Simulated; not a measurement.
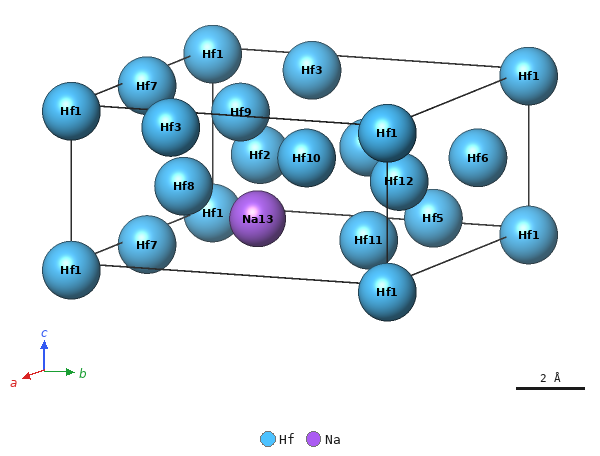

Figure 1. The input geometry (spheres-only view of the cell of the calculation, seen at an oblique angle; atoms are numbered from 1 in the order of the input). An atom can appear more than once, as a periodic image.

# Molecular dynamics of NaHf12 (part 1 of 3)

System: NaHf12 (defect cell, 13 atoms in the cell).
Method: DFT PBE, scalar-relativistic, plane waves, PAW, no spin polarisation.

It belongs to a series of runs on one base structure; here: dynamics from the last frame of the run before. Figures and captions count atoms from 1; the log counts them from 0 in places.

### The program's output
```
Warning: md: disabling space-group detection — thermal motion breaks the input geometry's symmetry, so no spatial operation reduces the k-mesh or symmetrises the density; time reversal is kept, so that k and −k are solved as one point where they differ and the mesh holds both, and exact exchange and, on two spinor components, a DFT+U term hold to it where the run has them: on two components no moment then forms, and a state that bears one, which a typed moment (crystal.atoms[].spin; refused beside efield: under a hybrid functional) reaches, can lie lower, under hf by electronvolts; crystal.symmetry.detect: false (a key that needs symmetry detection or time reversal refuses this as the deck is read) with time_reversal: false beside it drops time reversal too
Engine: dft, x86_64-unknown-linux-gnu
Pseudopotentials: kind: paw
Pseudopotential: Hf, paw, valence charge 26, recommended cutoff 420 eV (normal), Hf.paw
Pseudopotential: Na, paw, valence charge 9, recommended cutoff 420 eV (normal), Na.paw
Functional definition: PBE
  parameter kappa = 0.804
  parameter beta = 0.06672455060314922
  exchange = pbe_x(kappa = kappa, mu = beta*pi^2/3)
  correlation = pbe_c(beta = beta)
Crystal: 13 atoms, lattice volume = 269.363 Å³
Basis set: ecut = 420 eV, 5259 PW (Γ), exchange–correlation on 90×144×72 points (8 copies of the dense FFT grid, shifted against one another)
Bands: 193, of which v1, the nominal top of the filled ones, is band 161 counted from 1 (160 counted from 0)
Symmetry: 1 space group operations
k-points: 10 of 18 (time reversal used)
Non-local potential: Hf, projectors of the file, l = 0: 3, l = 1: 2, l = 2: 2, l = 3: 3
Non-local potential: Na, projectors of the file, l = 0: 3, l = 1: 2, l = 2: 1
PAW form: soft (Blöchl's): semilocal exchange-correlation on the pseudo side does not see the compensation charge
PAW one-centre angular grid: Hf, 590 points (default); XC on 64 Gauss nodes
PAW one-centre angular grid: Na, 110 points (default); XC on 64 Gauss nodes
Initial density: superposition of atomic densities (neutral atoms: chi_scale 0, normalization atom), corrected by the library's trained network
Initial wavefunctions: pseudopotential atomic-orbital guess
Functional: x = pbe(κ = 0.804, μ = 0.2195149727645171), c = pbe(β = 0.06672455060314922)
SCF iter   1: F=—  HF=-190135.142482 eV  |F-HF|=—  |Δ(HF+E_count)|=         —  Δρ=6.64e-3  dr2=4.93e-1  ethr=1.77e-3  ⟨swp⟩=5.0  Hψ=5630  notcnv=0  defer=55
preconditioner: auto → Kerker (q_TF=auto, 2.809 Å⁻¹)  [metal: Δε(μ)=0.030 eV  Ē_g=17.329 eV  σ=0.100 eV  W_gap=0.07  n_scr=100 (ndim 8)  ℏωp=38.9 eV  f_vac=0.000  D(μ)=12.09/eV (n_scr^D=104)]
SCF iter   2: F=—  HF=-190135.102482 eV  |F-HF|=—  |Δ(HF+E_count)|=   4.00e-2  Δρ=3.52e-3  dr2=1.01e-1  ethr=1.54e-4  ⟨swp⟩=1.0  Hψ=2220  notcnv=0  defer=55
SCF iter   3: F=—  HF=-190135.094413 eV  |F-HF|=—  |Δ(HF+E_count)|=   8.07e-3  Δρ=1.29e-3  dr2=1.30e-2  ethr=3.13e-5  ⟨swp⟩=2.0  Hψ=2890  notcnv=0  defer=55
SCF iter   4: F=—  HF=-190135.090761 eV  |F-HF|=—  |Δ(HF+E_count)|=   3.65e-3  Δρ=7.82e-4  dr2=3.28e-3  ethr=4.06e-6  ⟨swp⟩=2.0  Hψ=3467  notcnv=0  defer=55
SCF iter   5: F=—  HF=-190135.090151 eV  |F-HF|=—  |Δ(HF+E_count)|=   6.10e-4  Δρ=2.30e-4  dr2=3.49e-4  ethr=1.02e-6  ⟨swp⟩=2.0  Hψ=2344  notcnv=0  defer=55
SCF iter   6: F=—  HF=-190135.090099 eV  |F-HF|=—  |Δ(HF+E_count)|=   5.17e-5  Δρ=1.02e-4  dr2=7.63e-5  ethr=1.09e-7  ⟨swp⟩=2.0  Hψ=3467  notcnv=0  defer=55
SCF iter   7: F=—  HF=-190135.090084 eV  |F-HF|=—  |Δ(HF+E_count)|=   1.46e-5  Δρ=7.00e-5  dr2=2.72e-5  ethr=2.38e-8  ⟨swp⟩=2.0  Hψ=3457  notcnv=0  defer=55
SCF iter   8: F=—  HF=-190135.090026 eV  |F-HF|=—  |Δ(HF+E_count)|=   5.87e-5  Δρ=2.61e-5  dr2=3.73e-6  ethr=8.47e-9  ⟨swp⟩=2.0  Hψ=3467  notcnv=0  defer=55
SCF iter   9: F=—  HF=-190135.090025 eV  |F-HF|=—  |Δ(HF+E_count)|=   5.81e-7  Δρ=1.22e-5  dr2=7.76e-7  ethr=1.16e-9  ⟨swp⟩=2.0  Hψ=3466  notcnv=0  defer=55
SCF iter  10: F=—  HF=-190135.090025 eV  |F-HF|=—  |Δ(HF+E_count)|=   1.61e-7  Δρ=6.94e-6  dr2=2.30e-7  ethr=2.42e-10  ⟨swp⟩=2.0  Hψ=3470  notcnv=0  defer=55
SCF iter  11: F=—  HF=-190135.090025 eV  |F-HF|=—  |Δ(HF+E_count)|=   1.62e-7  Δρ=3.04e-6  dr2=3.84e-8  ethr=7.16e-11  ⟨swp⟩=2.4  Hψ=3463  notcnv=0  defer=55
SCF iter  12: F=—  HF=-190135.090025 eV  |F-HF|=—  |Δ(HF+E_count)|=   9.52e-9  Δρ=1.69e-6  dr2=1.44e-8  ethr=4.05e-12  ⟨swp⟩=5.5  Hψ=8557  notcnv=0
SCF iter  13: F=-190135.090025 eV  HF=-190135.090025 eV  |F-HF|=4.95e-9  |Δ(HF+E_count)|=   1.46e-9  Δρ=8.19e-7  dr2=3.01e-9  ethr=4.05e-12  ⟨swp⟩=5.8  Hψ=7433  notcnv=0
SCF 1 converged in 13 iterations: F = -190135.090025 eV  dr2 = 3.01e-9
  greatest PAW one-centre occupation: 1.000 electrons in one spin orbital (limit 2), on the Na atom at site 12 (counted from 0), in its partial waves of l = 0
md step     0: t =     0.00 fs  T =  2100.0 K  F+E_penalty+E_count = -190135.09002486 eV  E_kin = 3.257352 eV  conserved = -190131.83267289 eV  (13 SCF iters)
Initial density: handed on by an earlier stage of this run
Initial wavefunctions: those handed on with the density
iter 1 solved again at ethr=1.29e-5 eV; its pass at ethr=3.10e-3 eV (dr2=4.13e-2 eV) is discarded
SCF iter   1: F=—  HF=-190135.182299 eV  |F-HF|=—  |Δ(HF+E_count)|=         —  Δρ=1.65e-3  dr2=4.10e-2  ethr=1.29e-5  ⟨swp⟩=2.0  Hψ=7979  notcnv=0
preconditioner: auto → Kerker (q_TF=auto, 2.809 Å⁻¹)  [metal: Δε(μ)=0.017 eV  Ē_g=17.336 eV  σ=0.100 eV  W_gap=0.04  n_scr=100 (ndim 8)  ℏωp=38.9 eV  f_vac=0.000  D(μ)=12.22/eV (n_scr^D=104)]
SCF iter   2: F=—  HF=-190135.179048 eV  |F-HF|=—  |Δ(HF+E_count)|=   3.25e-3  Δρ=7.75e-4  dr2=7.69e-3  ethr=1.28e-5  ⟨swp⟩=1.0  Hψ=1930  notcnv=0
SCF iter   3: F=—  HF=-190135.178207 eV  |F-HF|=—  |Δ(HF+E_count)|=   8.41e-4  Δρ=3.18e-4  dr2=1.08e-3  ethr=2.40e-6  ⟨swp⟩=2.0  Hψ=2703  notcnv=0
SCF iter   4: F=—  HF=-190135.177916 eV  |F-HF|=—  |Δ(HF+E_count)|=   2.91e-4  Δρ=1.89e-4  dr2=2.54e-4  ethr=3.36e-7  ⟨swp⟩=2.0  Hψ=3477  notcnv=0
SCF iter   5: F=—  HF=-190135.177877 eV  |F-HF|=—  |Δ(HF+E_count)|=   3.87e-5  Δρ=5.25e-5  dr2=1.22e-5  ethr=7.92e-8  ⟨swp⟩=2.0  Hψ=2185  notcnv=0
SCF iter   6: F=—  HF=-190135.177822 eV  |F-HF|=—  |Δ(HF+E_count)|=   5.47e-5  Δρ=2.47e-5  dr2=5.56e-6  ethr=3.79e-9  ⟨swp⟩=2.0  Hψ=3537  notcnv=0
SCF iter   7: F=—  HF=-190135.177821 eV  |F-HF|=—  |Δ(HF+E_count)|=   1.69e-6  Δρ=1.54e-5  dr2=1.35e-6  ethr=1.73e-9  ⟨swp⟩=2.0  Hψ=3528  notcnv=0
SCF iter   8: F=—  HF=-190135.177820 eV  |F-HF|=—  |Δ(HF+E_count)|=   3.53e-7  Δρ=5.05e-6  dr2=1.72e-7  ethr=4.19e-10  ⟨swp⟩=2.0  Hψ=3018  notcnv=0
SCF iter   9: F=—  HF=-190135.177820 eV  |F-HF|=—  |Δ(HF+E_count)|=   1.78e-9  Δρ=3.45e-6  dr2=5.06e-8  ethr=5.35e-11  ⟨swp⟩=2.0  Hψ=3539  notcnv=0
SCF iter  10: F=-190135.177820 eV  HF=-190135.177820 eV  |F-HF|=1.54e-8  |Δ(HF+E_count)|=   3.15e-8  Δρ=1.55e-6  dr2=1.27e-8  ethr=4.05e-12  ⟨swp⟩=4.4  Hψ=10010  notcnv=0
SCF 2 converged in 10 iterations: F = -190135.177820 eV  dr2 = 1.27e-8
md step     1: t =     2.00 fs  T =  2156.5 K  F+E_penalty+E_count = -190135.17782026 eV  E_kin = 3.345059 eV  conserved = -190131.83272477 eV  (10 SCF iters)
[... from here on the SCF iterations and repeated set-up lines of each step are left out, up to the last step ...]
md step     2: t =     4.00 fs  T =  2213.3 K  F+E_penalty+E_count = -190135.26617568 eV  E_kin = 3.433026 eV  conserved = -190131.83278328 eV  (11 SCF iters)
md step     3: t =     6.00 fs  T =  2269.3 K  F+E_penalty+E_count = -190135.35407411 eV  E_kin = 3.519918 eV  conserved = -190131.83284832 eV  (11 SCF iters)
md step     4: t =     8.00 fs  T =  2323.7 K  F+E_penalty+E_count = -190135.44038071 eV  E_kin = 3.604262 eV  conserved = -190131.83292010 eV  (11 SCF iters)
md step     5: t =    10.00 fs  T =  2375.4 K  F+E_penalty+E_count = -190135.52385317 eV  E_kin = 3.684465 eV  conserved = -190131.83299766 eV  (3 SCF iters)
md step     6: t =    12.00 fs  T =  2423.3 K  F+E_penalty+E_count = -190135.60316577 eV  E_kin = 3.758843 eV  conserved = -190131.83307952 eV  (4 SCF iters)
md step     7: t =    14.00 fs  T =  2466.4 K  F+E_penalty+E_count = -190135.67694496 eV  E_kin = 3.825672 eV  conserved = -190131.83316247 eV  (3 SCF iters)
md step     8: t =    16.00 fs  T =  2503.5 K  F+E_penalty+E_count = -190135.74381323 eV  E_kin = 3.883238 eV  conserved = -190131.83324326 eV  (3 SCF iters)
md step     9: t =    18.00 fs  T =  2533.6 K  F+E_penalty+E_count = -190135.80243671 eV  E_kin = 3.929901 eV  conserved = -190131.83332034 eV  (3 SCF iters)
md step    10: t =    20.00 fs  T =  2555.7 K  F+E_penalty+E_count = -190135.85157305 eV  E_kin = 3.964159 eV  conserved = -190131.83339189 eV  (11 SCF iters)
md step    11: t =    22.00 fs  T =  2568.9 K  F+E_penalty+E_count = -190135.89011631 eV  E_kin = 3.984704 eV  conserved = -190131.83345467 eV  (4 SCF iters)
md step    12: t =    24.00 fs  T =  2572.6 K  F+E_penalty+E_count = -190135.91713679 eV  E_kin = 3.990477 eV  conserved = -190131.83350743 eV  (4 SCF iters)
md step    13: t =    26.00 fs  T =  2566.3 K  F+E_penalty+E_count = -190135.93191551 eV  E_kin = 3.980712 eV  conserved = -190131.83354859 eV  (3 SCF iters)
md step    14: t =    28.00 fs  T =  2549.8 K  F+E_penalty+E_count = -190135.93397369 eV  E_kin = 3.954973 eV  conserved = -190131.83357640 eV  (4 SCF iters)
md step    15: t =    30.00 fs  T =  2522.8 K  F+E_penalty+E_count = -190135.92309855 eV  E_kin = 3.913183 eV  conserved = -190131.83358924 eV  (4 SCF iters)
md step    16: t =    32.00 fs  T =  2485.7 K  F+E_penalty+E_count = -190135.89936661 eV  E_kin = 3.855649 eV  conserved = -190131.83358515 eV  (4 SCF iters)
md step    17: t =    34.00 fs  T =  2438.9 K  F+E_penalty+E_count = -190135.86316495 eV  E_kin = 3.783071 eV  conserved = -190131.83356393 eV  (4 SCF iters)
md step    18: t =    36.00 fs  T =  2383.2 K  F+E_penalty+E_count = -190135.81520933 eV  E_kin = 3.696555 eV  conserved = -190131.83352395 eV  (4 SCF iters)
md step    19: t =    38.00 fs  T =  2319.4 K  F+E_penalty+E_count = -190135.75655659 eV  E_kin = 3.597606 eV  conserved = -190131.83346377 eV  (4 SCF iters)
md step    20: t =    40.00 fs  T =  2248.8 K  F+E_penalty+E_count = -190135.68860764 eV  E_kin = 3.488114 eV  conserved = -190131.83338282 eV  (11 SCF iters)
md step    21: t =    42.00 fs  T =  2172.8 K  F+E_penalty+E_count = -190135.61309756 eV  E_kin = 3.370318 eV  conserved = -190131.83328067 eV  (4 SCF iters)
md step    22: t =    44.00 fs  T =  2093.2 K  F+E_penalty+E_count = -190135.53206927 eV  E_kin = 3.246756 eV  conserved = -190131.83316060 eV  (4 SCF iters)
md step    23: t =    46.00 fs  T =  2011.6 K  F+E_penalty+E_count = -190135.44782732 eV  E_kin = 3.120197 eV  conserved = -190131.83302610 eV  (4 SCF iters)
md step    24: t =    48.00 fs  T =  1929.9 K  F+E_penalty+E_count = -190135.36286744 eV  E_kin = 2.993550 eV  conserved = -190131.83288097 eV  (4 SCF iters)
md step    25: t =    50.00 fs  T =  1850.1 K  F+E_penalty+E_count = -190135.27978146 eV  E_kin = 2.869748 eV  conserved = -190131.83273317 eV  (4 SCF iters)
md step    26: t =    52.00 fs  T =  1774.0 K  F+E_penalty+E_count = -190135.20113808 eV  E_kin = 2.751623 eV  conserved = -190131.83259215 eV  (3 SCF iters)
md step    27: t =    54.00 fs  T =  1703.1 K  F+E_penalty+E_count = -190135.12934376 eV  E_kin = 2.641757 eV  conserved = -190131.83246720 eV  (4 SCF iters)
md step    28: t =    56.00 fs  T =  1639.0 K  F+E_penalty+E_count = -190135.06649309 eV  E_kin = 2.542340 eV  conserved = -190131.83236756 eV  (3 SCF iters)
md step    29: t =    58.00 fs  T =  1582.7 K  F+E_penalty+E_count = -190135.01422296 eV  E_kin = 2.455029 eV  conserved = -190131.83230265 eV  (4 SCF iters)
md step    30: t =    60.00 fs  T =  1534.9 K  F+E_penalty+E_count = -190134.97358865 eV  E_kin = 2.380839 eV  conserved = -190131.83227910 eV  (9 SCF iters)
md step    31: t =    62.00 fs  T =  1495.7 K  F+E_penalty+E_count = -190134.94498169 eV  E_kin = 2.320078 eV  conserved = -190131.83229869 eV  (4 SCF iters)
md step    32: t =    64.00 fs  T =  1465.0 K  F+E_penalty+E_count = -190134.92810551 eV  E_kin = 2.272339 eV  conserved = -190131.83235985 eV  (4 SCF iters)
md step    33: t =    66.00 fs  T =  1441.9 K  F+E_penalty+E_count = -190134.92201655 eV  E_kin = 2.236555 eV  conserved = -190131.83245763 eV  (4 SCF iters)
md step    34: t =    68.00 fs  T =  1425.5 K  F+E_penalty+E_count = -190134.92522797 eV  E_kin = 2.211115 eV  conserved = -190131.83258238 eV  (3 SCF iters)
md step    35: t =    70.00 fs  T =  1414.5 K  F+E_penalty+E_count = -190134.93586289 eV  E_kin = 2.194028 eV  conserved = -190131.83272189 eV  (4 SCF iters)
md step    36: t =    72.00 fs  T =  1407.4 K  F+E_penalty+E_count = -190134.95183694 eV  E_kin = 2.183111 eV  conserved = -190131.83286372 eV  (4 SCF iters)
md step    37: t =    74.00 fs  T =  1403.0 K  F+E_penalty+E_count = -190134.97104834 eV  E_kin = 2.176175 eV  conserved = -190131.83299650 eV  (3 SCF iters)
md step    38: t =    76.00 fs  T =  1399.8 K  F+E_penalty+E_count = -190134.99155521 eV  E_kin = 2.171208 eV  conserved = -190131.83311060 eV  (3 SCF iters)
md step    39: t =    78.00 fs  T =  1396.7 K  F+E_penalty+E_count = -190135.01172452 eV  E_kin = 2.166519 eV  conserved = -190131.83319890 eV  (3 SCF iters)
md step    40: t =    80.00 fs  T =  1393.1 K  F+E_penalty+E_count = -190135.03034248 eV  E_kin = 2.160848 eV  conserved = -190131.83325724 eV  (8 SCF iters)
md step    41: t =    82.00 fs  T =  1388.3 K  F+E_penalty+E_count = -190135.04668065 eV  E_kin = 2.153428 eV  conserved = -190131.83328386 eV  (4 SCF iters)
md step    42: t =    84.00 fs  T =  1382.2 K  F+E_penalty+E_count = -190135.06051566 eV  E_kin = 2.144003 eV  conserved = -190131.83327972 eV  (5 SCF iters)
md step    43: t =    86.00 fs  T =  1375.0 K  F+E_penalty+E_count = -190135.07210380 eV  E_kin = 2.132797 eV  conserved = -190131.83324911 eV  (4 SCF iters)
md step    44: t =    88.00 fs  T =  1367.0 K  F+E_penalty+E_count = -190135.08211481 eV  E_kin = 2.120448 eV  conserved = -190131.83319856 eV  (4 SCF iters)
md step    45: t =    90.00 fs  T =  1359.0 K  F+E_penalty+E_count = -190135.09153238 eV  E_kin = 2.107909 eV  conserved = -190131.83313537 eV  (4 SCF iters)
md step    46: t =    92.00 fs  T =  1351.5 K  F+E_penalty+E_count = -190135.10153160 eV  E_kin = 2.096320 eV  conserved = -190131.83306701 eV  (3 SCF iters)
md step    47: t =    94.00 fs  T =  1345.4 K  F+E_penalty+E_count = -190135.11334698 eV  E_kin = 2.086882 eV  conserved = -190131.83300172 eV  (3 SCF iters)
md step    48: t =    96.00 fs  T =  1341.4 K  F+E_penalty+E_count = -190135.12814492 eV  E_kin = 2.080727 eV  conserved = -190131.83294746 eV  (3 SCF iters)
md step    49: t =    98.00 fs  T =  1340.2 K  F+E_penalty+E_count = -190135.14691414 eV  E_kin = 2.078816 eV  conserved = -190131.83290972 eV  (3 SCF iters)
md step    50: t =   100.00 fs  T =  1342.2 K  F+E_penalty+E_count = -190135.17038393 eV  E_kin = 2.081860 eV  conserved = -190131.83289098 eV  (9 SCF iters)
md step    51: t =   102.00 fs  T =  1347.6 K  F+E_penalty+E_count = -190135.19897459 eV  E_kin = 2.090272 eV  conserved = -190131.83289123 eV  (4 SCF iters)
md step    52: t =   104.00 fs  T =  1356.5 K  F+E_penalty+E_count = -190135.23277971 eV  E_kin = 2.104154 eV  conserved = -190131.83291030 eV  (4 SCF iters)
md step    53: t =   106.00 fs  T =  1368.9 K  F+E_penalty+E_count = -190135.27157361 eV  E_kin = 2.123305 eV  conserved = -190131.83294770 eV  (4 SCF iters)
md step    54: t =   108.00 fs  T =  1384.3 K  F+E_penalty+E_count = -190135.31483596 eV  E_kin = 2.147251 eV  conserved = -190131.83300066 eV  (3 SCF iters)
md step    55: t =   110.00 fs  T =  1402.4 K  F+E_penalty+E_count = -190135.36178469 eV  E_kin = 2.175274 eV  conserved = -190131.83306631 eV  (3 SCF iters)
md step    56: t =   112.00 fs  T =  1422.5 K  F+E_penalty+E_count = -190135.41141107 eV  E_kin = 2.206451 eV  conserved = -190131.83314333 eV  (3 SCF iters)
md step    57: t =   114.00 fs  T =  1443.9 K  F+E_penalty+E_count = -190135.46251536 eV  E_kin = 2.239681 eV  conserved = -190131.83323000 eV  (4 SCF iters)
md step    58: t =   116.00 fs  T =  1465.9 K  F+E_penalty+E_count = -190135.51374423 eV  E_kin = 2.273726 eV  conserved = -190131.83332311 eV  (3 SCF iters)
md step    59: t =   118.00 fs  T =  1487.5 K  F+E_penalty+E_count = -190135.56363481 eV  E_kin = 2.307251 eV  conserved = -190131.83341927 eV  (3 SCF iters)
md step    60: t =   120.00 fs  T =  1507.9 K  F+E_penalty+E_count = -190135.61066965 eV  E_kin = 2.338868 eV  conserved = -190131.83351552 eV  (9 SCF iters)
md step    61: t =   122.00 fs  T =  1526.1 K  F+E_penalty+E_count = -190135.65334640 eV  E_kin = 2.367215 eV  conserved = -190131.83360538 eV  (4 SCF iters)
```

The PBE dynamics run behind this (13 atoms in its input) took 25 min of wall time on 4 threads of AMD EPYC 7B13 (Zen 3), with a peak memory of 1.8 GiB. Command: `dft run input.yaml --threads 4 --pin off --max-ram 10240MiB --backend cpu --events-out ev --progress --plain --runs-dir out`. The host was shared with other jobs. The program was a development build.
